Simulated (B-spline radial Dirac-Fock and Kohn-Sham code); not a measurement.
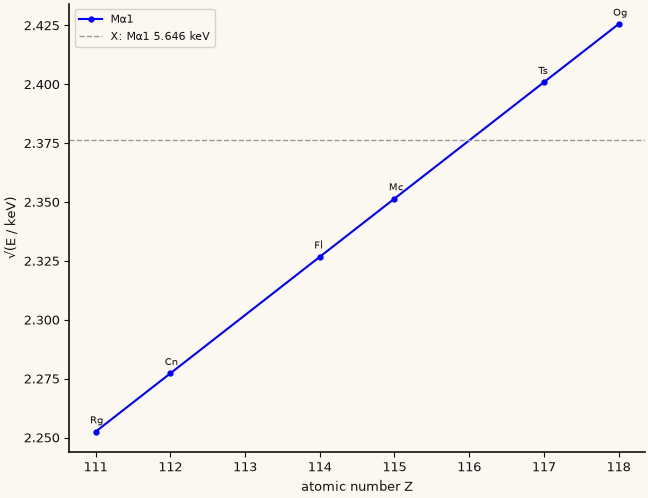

A Moseley plot: square roots of X-ray line energies of free neutral atoms against atomic number. The calculation used Dirac–Fock ΔSCF (average of configuration, Fermi nucleus, Breit and QED terms, no correlation) (a B-spline radial code).

Question: The dashed line marks the Mα1 energy of an element X that is left out of the plot. Which element is it?

Answer: Livermorium, Z = 116: Mα1 = 5.646 keV falls between Mc (5.529 keV) and Ts (5.764 keV), and √E is nearly linear in Z.
